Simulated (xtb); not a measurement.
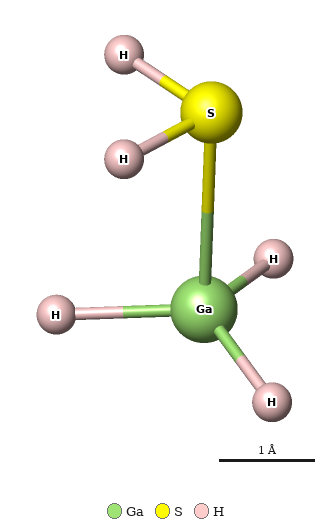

*The input geometry (ball-and-stick view, seen at an oblique angle). Sticks mark near contacts.*

## Run report: GaH₅S, energy and gradient calculation

The run: energy and gradient calculation of GaH₅S (Ga(H2S)H3). Method and program: GFN0-xTB (xtb 6.7.1).

The geometry comes from this level: GFN2-xTB.

The input (input.xyz):
```
7
start
Ga     0.13515    -0.22819    -1.00697
S      0.14717    -0.25020     1.51221
H      0.51115     1.03254     1.56635
H     -1.15155     0.05279     1.56152
H      1.65459    -0.18891    -1.26268
H     -0.64540     1.11211    -1.11339
H     -0.65110    -1.53012    -1.25705
```

Hardware: 1 thread of Intel Xeon (Sapphire Rapids), 192 GiB of memory available, shared host.

Command:
```bash
xtb input.xyz --grad --gfn 0 | tee xtb.out
```

Log:
```
* xtb version 6.7.1
   ID    Z sym.   atoms
    1   31 Ga     1
    2   16 S      2
    3    1 H      3-7

           -------------------------------------------------
          |                Calculation Setup                |
           -------------------------------------------------

          program call               : xtb input.xyz --grad --gfn 0
          coordinate file            : input.xyz
          omp threads                :                     1

           -------------------------------------------------
          |                 G F N 0 - x T B                 |
           -------------------------------------------------

      * Hamiltonian:
        H0-scaling (s, p, d)           2.000000    2.486800    2.270000
        zeta-weighting                 1.000000
      * Dispersion:
        s8                             2.850000
        a1                             0.800000
        a2                             4.600000
        s9                             0.000000
      * Repulsion:
        kExp                           1.500000
        rExp                           1.000000
      * Coulomb:
        alpha                          0.000000
        third order                    atomic
        anisotropic                    false
      * Polar bond correction:
        rad-shift                      0.053700
        strength                      -0.012900
        en-exp                         3.484700
        en-scale                       0.509700

          ...................................................
          :                      SETUP                      :
          :.................................................:
          :  # basis functions                  30          :
          :  # atomic orbitals                  28          :
          :  # shells                           16          :
          :  # electrons                        14          :
          :  electronic temp.          300.0000000     K    :
          :  accuracy                    1.0000000          :
          :  -> integral cutoff          0.2500000E+02      :
          :  -> integral neglect         0.1000000E-07      :
          ...................................................
  Checking positiv definite overlap ...  done.

         #    Occupation            Energy/Eh            Energy/eV
      -------------------------------------------------------------
         1        2.0000           -0.7519966             -20.4629
         2        2.0000           -0.5323410             -14.4857
         3        2.0000           -0.5222883             -14.2122
         4        2.0000           -0.5104377             -13.8897
         5        2.0000           -0.4823174             -13.1245
         6        2.0000           -0.4792780             -13.0418
         7        2.0000           -0.4222869             -11.4910 (HOMO)
         8                         -0.2081027              -5.6628 (LUMO)
         9                         -0.1675139              -4.5583
        10                         -0.1311266              -3.5681
        11                         -0.1174203              -3.1952
        12                         -0.1155614              -3.1446
       ...                                ...                  ...
        28                          1.6381052              44.5751
      -------------------------------------------------------------
                  HL-Gap            0.2141842 Eh            5.8283 eV
             Fermi-level            0.0000000 Eh            0.0000 eV

 EHT (total)                   0 d,  0 h,  0 min,  0.002 sec
 EHT setup                      ...        0 min,  0.000 sec (  3.189%)
 Coordination number            ...        0 min,  0.000 sec (  1.435%)
 EEQ model density              ...        0 min,  0.000 sec (  1.320%)
 D4 Dispersion                  ...        0 min,  0.000 sec (  4.504%)
 Integral evaluation            ...        0 min,  0.001 sec ( 29.913%)
 Cholesky factorization         ...        0 min,  0.000 sec (  1.019%)
 Zeroth order Hamiltonian       ...        0 min,  0.000 sec ( 10.671%)
 Gradient calculation           ...        0 min,  0.001 sec ( 44.736%)

         :::::::::::::::::::::::::::::::::::::::::::::::::::::
         ::                     SUMMARY                     ::
         :::::::::::::::::::::::::::::::::::::::::::::::::::::
         :: total energy              -7.388043511788 Eh    ::
         :: gradient norm              0.021625463162 Eh/a0 ::
         :: HOMO-LUMO gap              5.828250003647 eV    ::
         ::.................................................::
         :: H0 energy                 -7.401891863312 Eh    ::
         :: repulsion energy           0.032607390731 Eh    ::
         :: electrostat energy        -0.017498874865 Eh    ::
         :: -> Gsolv                   0.000000000000 Eh    ::
         ::    -> Gsasa                0.000000000000 Eh    ::
         ::    -> Gshift               0.000000000000 Eh    ::
         :: dispersion energy         -0.001260164343 Eh    ::
         :: short-range corr.          0.000000000000 Eh    ::
         :: add. restraining           0.000000000000 Eh    ::
         :: total charge               0.000000000000 e     ::
         :::::::::::::::::::::::::::::::::::::::::::::::::::::

           -------------------------------------------------
          |                Property Printout                |
           -------------------------------------------------

    * Orbital Energies and Occupations

         #    Occupation            Energy/Eh            Energy/eV
      -------------------------------------------------------------
         1        2.0000           -0.7519966             -20.4629
         2        2.0000           -0.5323410             -14.4857
         3        2.0000           -0.5222883             -14.2122
         4        2.0000           -0.5104377             -13.8897
         5        2.0000           -0.4823174             -13.1245
         6        2.0000           -0.4792780             -13.0418
         7        2.0000           -0.4222869             -11.4910 (HOMO)
         8                         -0.2081027              -5.6628 (LUMO)
         9                         -0.1675139              -4.5583
        10                         -0.1311266              -3.5681
        11                         -0.1174203              -3.1952
        12                         -0.1155614              -3.1446
        13                         -0.1041828              -2.8350
        14                         -0.0806830              -2.1955
        15                         -0.0642870              -1.7493
        16                         -0.0529104              -1.4398
        17                         -0.0450678              -1.2264
        18                         -0.0269825              -0.7342
       ...                                ...                  ...
        28                          1.6381052              44.5751
      -------------------------------------------------------------
                  HL-Gap            0.2141842 Eh            5.8283 eV
             Fermi-level            0.0000000 Eh            0.0000 eV

     #   Z          covCN         q      C6AA      α(0)
     1  31 Ga       3.498     0.388   243.790    34.192
     2  16 S        2.624    -0.121   143.504    20.197
     3   1 H        0.923    -0.002     3.090     2.749
     4   1 H        0.923    -0.002     3.091     2.749
     5   1 H        0.908    -0.088     5.178     3.560
     6   1 H        0.904    -0.086     5.109     3.536
     7   1 H        0.908    -0.088     5.176     3.559

 Mol. C6AA /au·bohr⁶  :       1417.233042
 Mol. C8AA /au·bohr⁸  :      80323.134976
 Mol. α(0) /au        :         70.542690

Wiberg/Mayer (AO) data.
largest (>0.10) Wiberg bond orders for each atom

 ---------------------------------------------------------------------------
     #   Z sym  total        # sym  WBO       # sym  WBO       # sym  WBO
 ---------------------------------------------------------------------------
     1  31 Ga   2.970 --     5 H    0.846     7 H    0.846     6 H    0.844
                             2 S    0.377
     2  16 S    2.295 --     4 H    0.951     3 H    0.951     1 Ga   0.377
     3   1 H    0.977 --     2 S    0.951
     4   1 H    0.977 --     2 S    0.951
     5   1 H    0.858 --     1 Ga   0.846
     6   1 H    0.853 --     1 Ga   0.844
     7   1 H    0.858 --     1 Ga   0.846
 ---------------------------------------------------------------------------

Topologies differ in total number of bonds
Writing topology from bond orders to xtbtopo.mol

 dipole moment from electron density (au)
     X       Y       Z
  -0.2912   0.4974   1.7235  total (Debye):    4.619

           -------------------------------------------------
          | TOTAL ENERGY               -7.388043511788 Eh   |
          | GRADIENT NORM               0.021625463162 Eh/α |
          | HOMO-LUMO GAP               5.828250003647 eV   |
           -------------------------------------------------

------------------------------------------------------------------------
------------------------------------------------------------------------
 total:
 *  cpu-time:     0 d,  0 h,  0 min,  0.013 sec
 * ratio c/w:     1.000 speedup
 SCF:
 *  cpu-time:     0 d,  0 h,  0 min,  0.002 sec
 * ratio c/w:     0.999 speedup
```

Standard error:
```
normal termination of xtb
```

Key numbers:

| quantity | value |
| --- | --- |
| outcome | converged |
| electrons treated | 14 |
| total energy | −7.388044 hartree |
| dispersion energy | −0.001260 hartree |
| basis functions | 30 |
| largest force | 0.906 eV/Å |
| HOMO | −11.49 eV |
| LUMO | −5.66 eV |
| dipole moment | 4.62 D |
| peak memory | 0.07 GiB |
